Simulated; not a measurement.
# blue phosphorene on NbC(111): work function and capacitance

Wanted: Δφ, ε and EOT of blue phosphorene on NbC(111).

Program: an electronic-structure code. Level of theory: plane-wave DFT, PBE-D3(BJ), built-in PAW. Results are calculated unless marked as measured.

### 1. Set-up

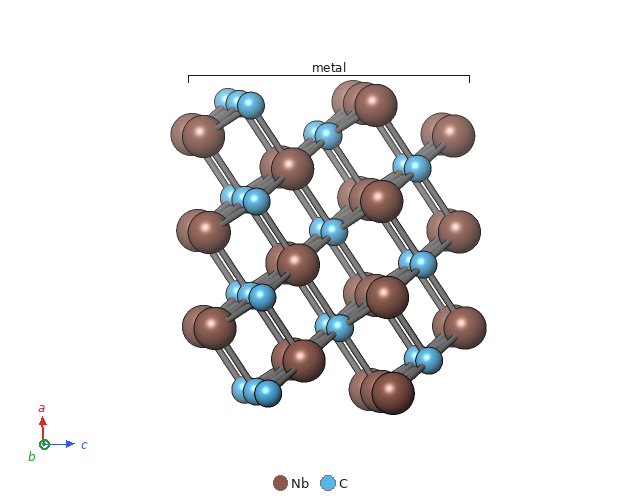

The cell as given, from the side, with the c axis across the page (niobium brown, carbon blue). 3×2×1 cells are drawn. Some periodic images of atoms are drawn too.

The cell holds 7 atoms: 4 Nb and 3 C. Its edges and angles: a = 3.280 Å, b = 3.280 Å, c = 25.516 Å, α = 90.0°, β = 90.0°, γ = 120.0°. Vacuum lies along c.

### 2. The bare metal

The metal alone, strained to the film's lattice, gives the work function from which the change is counted. The dipole correction removes the false field that a one-sided slab makes across the periodic vacuum, so each face gets a flat vacuum level of its own.

input.yaml

```yaml
crystal:
  lattice:
    - [3.28, 0.0, 0.0]
    - [-1.64, 2.8405633244, 0.0]
    - [0.0, 0.0, 25.5162825144]
  atoms:
    - { symbol: Nb, position: [0.66666667, 0.33333333, 0.3527159568] }
    - { symbol: C, position: [0.0, 0.0, 0.4018106378] }
    - { symbol: Nb, position: [0.33333333, 0.66666667, 0.4509053189] }
    - { symbol: C, position: [0.66666667, 0.33333333, 0.5] }
    - { symbol: Nb, position: [0.0, 0.0, 0.5490946811] }
    - { symbol: C, position: [0.33333333, 0.66666667, 0.5981893622] }
    - { symbol: Nb, position: [0.66666667, 0.33333333, 0.6472840432] }
kpoints:
  mp_grid: { grid: [12, 12, 1] }
hamiltonian:
  xc: pbe
  dispersion: d3bj
scf:
  occupations: { method: fermi_dirac, width: 0.1 }
  convergence: { dr2_threshold: 1.0e-09 }
efield:
  axis: 3
  dipole_correction: true
  ramp_position: 0.97
  ramp_width: 0.06
relax:
  f_tol: 0.01
  max_steps: 90
  constraints: [{ sites: [0, 1, 2] }]
output:
  write_potential: true
  write_density: true
  volumetric_format: npy
```

Started as:

```sh
dft run input.yaml --threads 4 --pin off --max-ram 6144MiB --backend cpu --events-out ev --progress --plain --runs-dir out
```

Numbers of over 12 decimals in the logs are rounded to 6 here.

The log of the run:

```text
Engine: dft, aarch64-unknown-linux-gnu
Pseudopotentials: kind: paw
Pseudopotential: Nb, paw, valence charge 13, recommended cutoff 420 eV (normal), Nb.paw
Pseudopotential: C, paw, valence charge 4, recommended cutoff 420 eV (normal), C.paw
Functional definition: PBE
  parameter kappa = 0.804
  parameter beta = 0.066725
  exchange = pbe_x(kappa = kappa, mu = beta*pi^2/3)
  correlation = pbe_c(beta = beta)
Crystal: 7 atoms, lattice volume = 237.736 Å³
Basis set: ecut = 420 eV, 4729 PW (Γ), exchange–correlation on 48×48×360 points (8 copies of the dense FFT grid, shifted against one another)
Bands: 39, of which v1, the nominal top of the filled ones, is band 32 counted from 1 (31 counted from 0)
Symmetry: 6 space group operations
k-points: 19 of 144 (time reversal used)
Non-local potential: Nb, projectors of the file, l = 0: 3, l = 1: 2, l = 2: 2, l = 3: 1
Non-local potential: C, projectors of the file, l = 0: 2, l = 1: 2, l = 2: 1
PAW form: soft (Blöchl's): semilocal exchange-correlation on the pseudo side does not see the compensation charge
PAW one-centre angular grid: Nb, 590 points (default); XC on 64 Gauss nodes
PAW one-centre angular grid: C, 110 points (default); XC on 64 Gauss nodes
Initial density: superposition of atomic densities (neutral atoms: chi_scale 0, normalization atom), corrected by the library's trained network
Initial wavefunctions: pseudopotential atomic-orbital guess
Functional: x = pbe(κ = 0.804, μ = 0.219515), c = pbe(β = 0.066725)
SCF iter   1: F=—  HF=-18965.363157 eV  |F-HF|=—  |Δ(HF+E_count)|=         —  Δρ=4.48e-3  dr2=1.38e-1  ethr=1.77e-3  p=-0.000 e·Å  D=-9.27e-15 V/Å  ΔV_dip=0.00 eV  dr2_dipole=8.74e-8  V_vac-E_F(+/−)=4.65/4.65 eV  ⟨swp⟩=7.4  Hψ=3521  notcnv=0
efield: sawtooth ramp at fractional position 0.9700 (set: `efield.ramp_position`, or a place that a band, a saddle search or an elastic batch's reference lends), width 0.0600; the density the first Hamiltonian is built on has a dipole p = -0.000 e·Å; the dipole correction subtracts the counter field D = -9.27e-15 V/Å, which shifts the + side's vacuum level by +0.00 eV against the − side's; the planar-averaged density in the ramp window peaks in size at 2.3e-5 e/Å³
preconditioner: auto → LDOS  [metal: Δε(μ)=0.028 eV  Ē_g=6.065 eV  σ=0.100 eV  W_gap=0.07  n_scr=16 (ndim 8)  ℏωp=13.6 eV  f_vac=0.540  D(μ)=3.83/eV (n_scr^D=12)  β→1.0]
SCF iter   2: F=—  HF=-18965.358949 eV  |F-HF|=—  |Δ(HF+E_count)|=   4.21e-3  Δρ=3.97e-3  dr2=1.26e-1  ethr=2.15e-4  p=-0.000 e·Å  D=-9.68e-6 V/Å  ΔV_dip=0.00 eV  dr2_dipole=2.81e-8  V_vac-E_F(+/−)=4.48/4.48 eV  ⟨swp⟩=2.1  Hψ=1331  notcnv=0
SCF iter   3: F=—  HF=-18965.345855 eV  |F-HF|=—  |Δ(HF+E_count)|=   1.31e-2  Δρ=1.25e-3  dr2=8.60e-3  ethr=1.97e-4  p=-0.000 e·Å  D=-4.26e-6 V/Å  ΔV_dip=0.00 eV  dr2_dipole=4.42e-8  V_vac-E_F(+/−)=4.51/4.51 eV  ⟨swp⟩=2.1  Hψ=1169  notcnv=0
SCF iter   4: F=—  HF=-18965.344909 eV  |F-HF|=—  |Δ(HF+E_count)|=   9.46e-4  Δρ=5.43e-4  dr2=1.64e-3  ethr=1.34e-5  p=-0.000 e·Å  D=-1.07e-6 V/Å  ΔV_dip=0.00 eV  dr2_dipole=6.33e-11  V_vac-E_F(+/−)=4.47/4.47 eV  ⟨swp⟩=3.2  Hψ=1299  notcnv=0
SCF iter   5: F=—  HF=-18965.344709 eV  |F-HF|=—  |Δ(HF+E_count)|=   2.00e-4  Δρ=1.39e-4  dr2=1.09e-4  ethr=2.56e-6  p=-0.000 e·Å  D=-2.77e-7 V/Å  ΔV_dip=0.00 eV  dr2_dipole=7.72e-10  V_vac-E_F(+/−)=4.45/4.45 eV  ⟨swp⟩=2.1  Hψ=1046  notcnv=0
SCF iter   6: F=—  HF=-18965.344733 eV  |F-HF|=—  |Δ(HF+E_count)|=   2.38e-5  Δρ=5.12e-5  dr2=8.36e-6  ethr=1.71e-7  p=0.000 e·Å  D=3.11e-8 V/Å  ΔV_dip=-0.00 eV  dr2_dipole=4.89e-13  V_vac-E_F(+/−)=4.42/4.42 eV  ⟨swp⟩=2.6  Hψ=1168  notcnv=0
SCF iter   7: F=—  HF=-18965.344746 eV  |F-HF|=—  |Δ(HF+E_count)|=   1.28e-5  Δρ=2.64e-5  dr2=3.76e-6  ethr=1.31e-8  p=0.000 e·Å  D=1.20e-8 V/Å  ΔV_dip=-0.00 eV  dr2_dipole=7.50e-11  V_vac-E_F(+/−)=4.42/4.42 eV  ⟨swp⟩=2.4  Hψ=1318  notcnv=0
SCF iter   8: F=—  HF=-18965.344568 eV  |F-HF|=—  |Δ(HF+E_count)|=   1.78e-4  Δρ=1.07e-5  dr2=3.49e-7  ethr=5.88e-9  p=0.000 e·Å  D=9.68e-10 V/Å  ΔV_dip=-0.00 eV  dr2_dipole=6.85e-12  V_vac-E_F(+/−)=4.42/4.42 eV  ⟨swp⟩=2.1  Hψ=1057  notcnv=0
SCF iter   9: F=—  HF=-18965.344569 eV  |F-HF|=—  |Δ(HF+E_count)|=   3.43e-7  Δρ=2.86e-6  dr2=3.33e-8  ethr=5.46e-10  p=-0.000 e·Å  D=-1.76e-8 V/Å  ΔV_dip=0.00 eV  dr2_dipole=1.78e-13  V_vac-E_F(+/−)=4.42/4.42 eV  ⟨swp⟩=2.8  Hψ=1162  notcnv=0
SCF iter  10: F=—  HF=-18965.344569 eV  |F-HF|=—  |Δ(HF+E_count)|=   5.25e-8  Δρ=9.51e-7  dr2=3.12e-9  ethr=5.20e-11  p=-0.000 e·Å  D=-2.26e-8 V/Å  ΔV_dip=0.00 eV  dr2_dipole=9.93e-14  V_vac-E_F(+/−)=4.42/4.42 eV  ⟨swp⟩=2.9  Hψ=1412  notcnv=0
SCF iter  11: F=-18965.344569 eV  HF=-18965.344569 eV  |F-HF|=7.28e-10  |Δ(HF+E_count)|=   2.64e-9  Δρ=2.42e-7  dr2=1.24e-10  ethr=1.56e-12  p=-0.000 e·Å  D=-9.59e-9 V/Å  ΔV_dip=0.00 eV  dr2_dipole=1.40e-14  V_vac-E_F(+/−)=4.42/4.42 eV  ⟨swp⟩=9.1  Hψ=4968  notcnv=0
SCF 1 converged in 11 iterations: F = -18965.344569 eV  dr2 = 1.24e-10
  greatest PAW one-centre occupation: 0.998 electrons in one spin orbital (limit 2), on the Nb atom at site 2 (counted from 0), in its partial waves of l = 0
relax step   1: F+E_penalty+E_count = -18965.34456859 eV  Δ(F+E_penalty+E_count) = +0.000e0 eV  max|allowed force component| = 2.105e0 eV/Å  Δτ_max = 0.0000 Å  (11 SCF iters, accepted)
Initial density: handed on by an earlier stage of this run
Initial wavefunctions: those handed on with the density
iter 1 solved again at ethr=2.84e-3 eV; its pass at ethr=3.10e-3 eV (dr2=1.82e0 eV) is discarded
SCF iter   1: F=—  HF=-18965.553211 eV  |F-HF|=—  |Δ(HF+E_count)|=         —  Δρ=1.28e-2  dr2=2.06e0  ethr=2.84e-3  p=-0.000 e·Å  D=-5.33e-8 V/Å  ΔV_dip=0.00 eV  dr2_dipole=2.92e-1  V_vac-E_F(+/−)=4.54/4.54 eV  ⟨swp⟩=1.1  Hψ=2865  notcnv=0
efield: sawtooth ramp at fractional position 0.9700 (set: `efield.ramp_position`, or a place that a band, a saddle search or an elastic batch's reference lends), width 0.0600; the density the first Hamiltonian is built on has a dipole p = -0.000 e·Å; the dipole correction subtracts the counter field D = -5.33e-8 V/Å, which shifts the + side's vacuum level by +0.00 eV against the − side's; the planar-averaged density in the ramp window peaks in size at 5.3e-7 e/Å³
preconditioner: auto → LDOS  [metal: Δε(μ)=0.032 eV  Ē_g=6.159 eV  σ=0.100 eV  W_gap=0.08  n_scr=16 (ndim 8)  ℏωp=13.6 eV  f_vac=0.551  D(μ)=4.72/eV (n_scr^D=14)  β→1.0]
[...]
SCF iter  10: F=—  HF=-18965.555417 eV  |F-HF|=—  |Δ(HF+E_count)|=   3.80e-9  Δρ=6.72e-7  dr2=4.03e-9  ethr=1.62e-11  p=0.005 e·Å  D=3.97e-3 V/Å  ΔV_dip=-0.10 eV  dr2_dipole=3.08e-10  V_vac-E_F(+/−)=4.33/4.43 eV  ⟨swp⟩=2.7  Hψ=1359  notcnv=0
SCF iter  11: F=-18965.555417 eV  HF=-18965.555417 eV  |F-HF|=5.17e-10  |Δ(HF+E_count)|=  1.09e-10  Δρ=3.30e-7  dr2=8.88e-10  ethr=1.56e-12  p=0.005 e·Å  D=3.98e-3 V/Å  ΔV_dip=-0.10 eV  dr2_dipole=1.28e-10  V_vac-E_F(+/−)=4.33/4.43 eV  ⟨swp⟩=6.7  Hψ=4867  notcnv=0
SCF 3 converged in 11 iterations: F = -18965.555417 eV  dr2 = 8.88e-10
relax step   3: F+E_penalty+E_count = -18965.55541714 eV  Δ(F+E_penalty+E_count) = -1.343e-1 eV  max|allowed force component| = 4.243e-1 eV/Å  Δτ_max = 0.0739 Å  (11 SCF iters, accepted)
[...]
relax step   4: F+E_penalty+E_count = -18965.56490142 eV  Δ(F+E_penalty+E_count) = -9.484e-3 eV  max|allowed force component| = 5.610e-2 eV/Å  Δτ_max = 0.0372 Å  (9 SCF iters, accepted)
[...]
relax step   5: F+E_penalty+E_count = -18965.56506396 eV  Δ(F+E_penalty+E_count) = -1.625e-4 eV  max|allowed force component| = 2.445e-2 eV/Å  Δτ_max = 0.0145 Å  (9 SCF iters, accepted)
SCF iter   1: F=—  HF=-18965.565485 eV  |F-HF|=—  |Δ(HF+E_count)|=         —  Δρ=4.45e-4  dr2=3.37e-3  ethr=5.08e-5  p=0.007 e·Å  D=5.00e-3 V/Å  ΔV_dip=-0.13 eV  dr2_dipole=1.16e-3  V_vac-E_F(+/−)=4.32/4.45 eV  ⟨swp⟩=1.4  Hψ=1065  notcnv=0
efield: sawtooth ramp at fractional position 0.9700 (set: `efield.ramp_position`, or a place that a band, a saddle search or an elastic batch's reference lends), width 0.0600; the density the first Hamiltonian is built on has a dipole p = 0.007 e·Å; the dipole correction subtracts the counter field D = 5.00e-3 V/Å, which shifts the + side's vacuum level by -0.13 eV against the − side's; the planar-averaged density in the ramp window peaks in size at 9.0e-7 e/Å³
preconditioner: auto → LDOS  [metal: Δε(μ)=0.048 eV  Ē_g=6.077 eV  σ=0.100 eV  W_gap=0.12  n_scr=16 (ndim 8)  ℏωp=13.6 eV  f_vac=0.547  D(μ)=4.50/eV (n_scr^D=14)  β→1.0]
SCF iter   2: F=—  HF=-18965.565397 eV  |F-HF|=—  |Δ(HF+E_count)|=   8.73e-5  Δρ=2.02e-4  dr2=1.61e-4  ethr=5.27e-6  p=0.006 e·Å  D=4.93e-3 V/Å  ΔV_dip=-0.13 eV  dr2_dipole=2.07e-6  V_vac-E_F(+/−)=4.32/4.45 eV  ⟨swp⟩=1.2  Hψ=911  notcnv=0
SCF iter   3: F=—  HF=-18965.565369 eV  |F-HF|=—  |Δ(HF+E_count)|=   2.87e-5  Δρ=1.23e-4  dr2=5.63e-5  ethr=2.52e-7  p=0.006 e·Å  D=4.90e-3 V/Å  ΔV_dip=-0.13 eV  dr2_dipole=1.29e-7  V_vac-E_F(+/−)=4.32/4.44 eV  ⟨swp⟩=3.1  Hψ=1449  notcnv=0
SCF iter   4: F=—  HF=-18965.565355 eV  |F-HF|=—  |Δ(HF+E_count)|=   1.36e-5  Δρ=1.62e-5  dr2=1.49e-6  ethr=8.79e-8  p=0.006 e·Å  D=4.92e-3 V/Å  ΔV_dip=-0.13 eV  dr2_dipole=1.01e-7  V_vac-E_F(+/−)=4.32/4.44 eV  ⟨swp⟩=2.1  Hψ=1077  notcnv=0
SCF iter   5: F=—  HF=-18965.565184 eV  |F-HF|=—  |Δ(HF+E_count)|=   1.71e-4  Δρ=5.90e-6  dr2=1.75e-7  ethr=2.33e-9  p=0.006 e·Å  D=4.93e-3 V/Å  ΔV_dip=-0.13 eV  dr2_dipole=1.19e-8  V_vac-E_F(+/−)=4.32/4.44 eV  ⟨swp⟩=2.1  Hψ=1310  notcnv=0
SCF iter   6: F=—  HF=-18965.565184 eV  |F-HF|=—  |Δ(HF+E_count)|=   7.54e-8  Δρ=2.09e-6  dr2=1.99e-8  ethr=2.73e-10  p=0.006 e·Å  D=4.94e-3 V/Å  ΔV_dip=-0.13 eV  dr2_dipole=4.51e-10  V_vac-E_F(+/−)=4.32/4.44 eV  ⟨swp⟩=2.2  Hψ=1145  notcnv=0
SCF iter   7: F=—  HF=-18965.565184 eV  |F-HF|=—  |Δ(HF+E_count)|=   1.98e-8  Δρ=8.37e-7  dr2=3.26e-9  ethr=3.11e-11  p=0.007 e·Å  D=4.95e-3 V/Å  ΔV_dip=-0.13 eV  dr2_dipole=2.41e-10  V_vac-E_F(+/−)=4.32/4.44 eV  ⟨swp⟩=2.4  Hψ=1192  notcnv=0
SCF iter   8: F=-18965.565184 eV  HF=-18965.565184 eV  |F-HF|=3.86e-10  |Δ(HF+E_count)|=   2.38e-9  Δρ=4.22e-7  dr2=7.17e-10  ethr=1.56e-12  p=0.007 e·Å  D=4.96e-3 V/Å  ΔV_dip=-0.13 eV  dr2_dipole=1.13e-11  V_vac-E_F(+/−)=4.32/4.44 eV  ⟨swp⟩=9.2  Hψ=4951  notcnv=0
SCF 6 converged in 8 iterations: F = -18965.565184 eV  dr2 = 7.17e-10
relax step   6: F+E_penalty+E_count = -18965.56518396 eV  Δ(F+E_penalty+E_count) = -1.200e-4 eV  max|allowed force component| = 7.396e-4 eV/Å  Δτ_max = 0.0054 Å  (8 SCF iters, accepted)
NSCF: frozen V_eff on 19 k-points
the band table was solved once a step of the walk had ended and its energy, with any forces and stress, was formed, with the checks that follow a solve (3263 applications of the Hamiltonian). They found nothing against the state; the energy, forces and stress were not computed again (output.eigenvalues in the input reference)
WARN: The output density's exchange-correlation potential varies sharply where the density is thin. Do not read a vacuum level from v_tot or v_xc, or from such a field of the output density. On a cell that repeats whose density bears no net charge and no dipole along the vacuum's axis use v_es (v_loc + v_h of the components); under efield.dipole_correction with no amplitude use v_es + v_field, which holds any externa [...]
SCF converged after 8 iterations
Free energy (F): -18965.565184 eV
Harris-Foulkes:  -18965.565184 eV  (|F-HF|=3.86e-10)
Internal energy: -18965.416222 eV  (E = F + TS)
E sigma→0 (E₀):  -18965.490703 eV
Entropy (-TS):   -0.148962 eV (-21.280 meV/atom)
Fermi energy:    3.934322 eV
Dipole field:    D = 0.004953 V/Å  (p = 0.006507 e·Å, saw-weighted, corrected)
Work function:   Φ+ = 4.3182 eV   Φ− = 4.4446 eV
Levels:          The Fermi level and band energies are counted from a zero that moves with the ramp; work functions are not
--- Per-component energies (eV) ---
  E_band       = -1093.662512
  E_kinetic    = 1827.455557
  E_local      = -71327.219995  (includes V_loc(G=0)·N_el)
  E_nonlocal   = 552.373891
  E_hartree    = 34661.488410
  E_xc         = -842.405963
  E_vxc        = -1025.317225  (∫ρ·V_xc dr)
  E_paw        = -12586.808140  (= ΣΔE_a)
  E_vpaw       = -443.933257  (= ΣTr[D̂ρ^β])
  E_aug_tail   = 0.000056  (compensation charges beyond the density's cutoff)
  E_efield     = 0.000016  (sawtooth field / dipole correction)
  E_vefield    = 0.003649  (∫n·V_field dr)
  E_ewald      = 28752.366685
  E_disp       = -2.666739  (pairwise vdW)
  E_smearing   = -0.148962  (= −TS)
  E_closure    = -0.000000  (closes the sum)
  Σ components = -18965.565184   (vs F -18965.565184, Δ=0.00e0)
--- Forces (eV/Å), atoms counted from 1 ---
  atom   1  Nb    -0.00000000     0.00000000     1.96749175
  atom   2  C      0.00000000    -0.00000000    -1.44939790
  atom   3  Nb     0.00000000    -0.00000000    -0.51975948
  atom   4  C     -0.00000000     0.00000000     0.00029188
  atom   5  Nb    -0.00000000     0.00000000     0.00059363
  atom   6  C     -0.00000000     0.00000000     0.00004881
  atom   7  Nb     0.00000000    -0.00000000     0.00073957
  max |Σ_I F_I| component: 8.25e-6 eV/Å
--- Band table (eV; the first three rows and the last of 19) ---
  k-point 0: bands = [... 28 lower, 2.9118, 2.9118, 3.2856, 3.4816, 3.6027, 3.9737, 3.9737, 4.6844, ... 3 higher]
  k-point 1: bands = [... 28 lower, 2.7213, 3.0974, 3.1953, 3.5165, 3.7257, 4.0087, 4.0254, 4.4663, ... 3 higher]
  k-point 2: bands = [... 28 lower, 2.2009, 3.1105, 3.2991, 3.5584, 3.8359, 4.1698, 4.2384, 4.5607, ... 3 higher]
  k-point 18: bands = [... 28 lower, 3.0444, 3.2663, 3.5901, 3.6047, 4.5374, 5.2235, 5.3334, 5.3599, ... 3 higher]
--- Relaxed structure (6 steps of the walk, 6 accepted, 0 SCFs on fresh bases) ---
  F+E_penalty+E_count = -18965.56518396 eV   max|allowed force component| = 7.396e-4 eV/Å
  atoms:
    - { symbol: Nb, position: [0.666667, 0.333333, 0.352716] }
    - { symbol: C, position: [5.211250928537753e-17, 5.2867763131549054e-17, 0.401811] }
    - { symbol: Nb, position: [0.333333, 0.666667, 0.450905] }
    - { symbol: C, position: [0.666667, 0.333333, 0.500541] }
    - { symbol: Nb, position: [5.2112509285377675e-17, 5.286776313154867e-17, 0.550222] }
    - { symbol: C, position: [0.333333, 0.666667, 0.601758] }
    - { symbol: Nb, position: [0.666667, 0.333333, 0.642691] }
```

Wall time 43 s (4 threads of Arm Neoverse N1, shared host); peak memory 0.65 GiB.

The steps of the relaxation:

```tsv
step	energy less that of the first step (eV)	largest force component (eV/Å)
1	0.0000	2.1051
2	-0.0766	1.9376
3	-0.2108	0.4243
4	-0.2203	0.0561
5	-0.2205	0.0244
6	-0.2206	0.0007
```

Forces are held to the 6 operations that the run works with; a distortion that breaks them can't arise in this run.

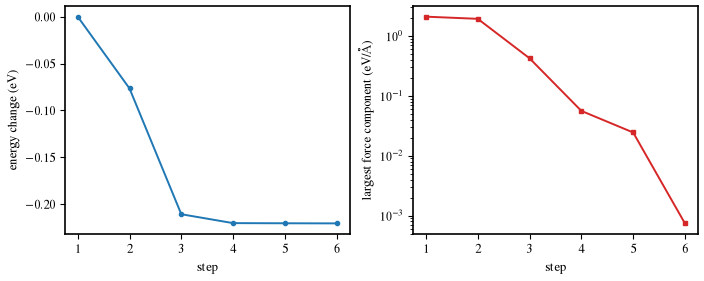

Energy and largest force along the relaxation.

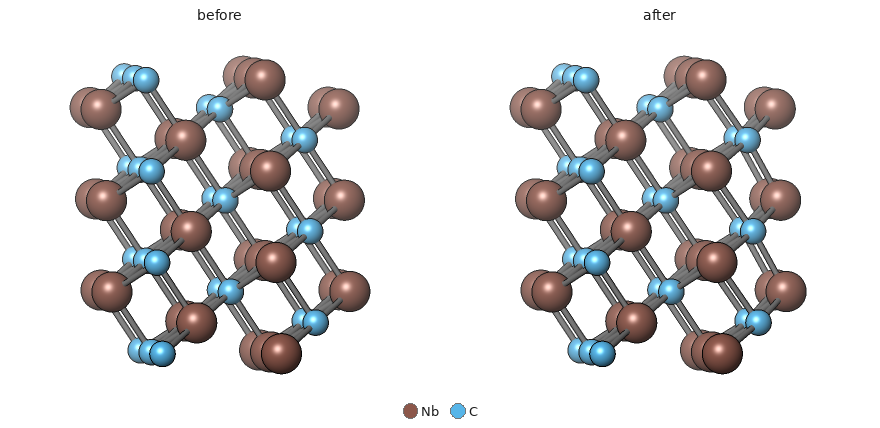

Before and after, at one scale.

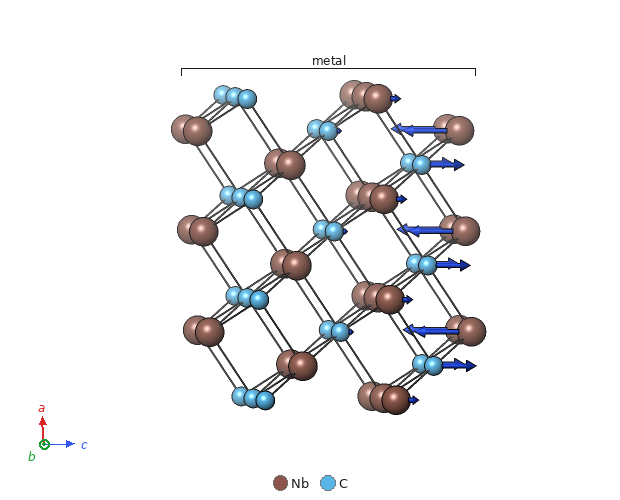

Displacements in the relaxation, exaggerated; the longest in the cell stands for 0.12 Å. 3×2×1 cells are drawn. Some periodic images of atoms are drawn too.

The atoms that moved most (Å):

```tsv
atom	dx	dy	dz	length
Nb7	0.000	0.000	-0.117	0.117
C6	0.000	0.000	0.091	0.091
Nb5	0.000	0.000	0.029	0.029
C4	0.000	0.000	0.014	0.014
```

This step gave:

| Property | Result |
| --- | --- |
| energy at zero smearing | -18965.4907 eV |
| work function, upper face | 4.318 eV |
| work function, lower face | 4.445 eV |
| dipole along the normal | 0.006507 e·Å |
| step between the vacuum levels | -0.1264 eV |

Running mean over 2.505 and then 4.44 Å of the planar mean; the ramp of the sawtooth is left out. Electron's electrostatic potential energy less the Fermi level against z:

```tsv
z (Å)	electron's electrostatic potential energy less the Fermi level (eV)
3	4.44
4	4.41
5	4.16
6	2.67
7	-0.256
8	-3.80
9	-7.34
10	-10.2
11	-11.4
12	-11.7
13	-11.9
14	-12.0
15	-11.3
16	-9.16
17	-5.73
18	-1.94
19	1.47
20	3.66
21	4.24
22	4.31
```

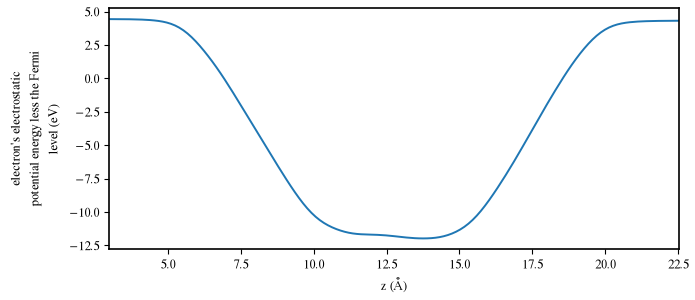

Electron's electrostatic potential energy less the Fermi level, plotted against z.

The relaxation took 6 steps and lowered the energy by 0.22 eV; the largest force on the free atoms ends at 7.4e-4 eV/Å.

The work function of the upper face is 4.32 eV.

(Part 1 of 5 ends here.)

[Logs are printed without paths, hosts, clocks, repeated set-up lines and the standing remarks that a program may print on its own settings, such as how far it seeks lower states.]

[Hosts, paths, dates, database ids (printed as entryN), source tags and the programs' standing remarks are cut or masked in the printed files.]

[Maps of the electrostatic potential energy from the program leave out the sawtooth potential of an applied field or a dipole correction, so their vacuum need not be flat; planar profiles and work functions include it.]
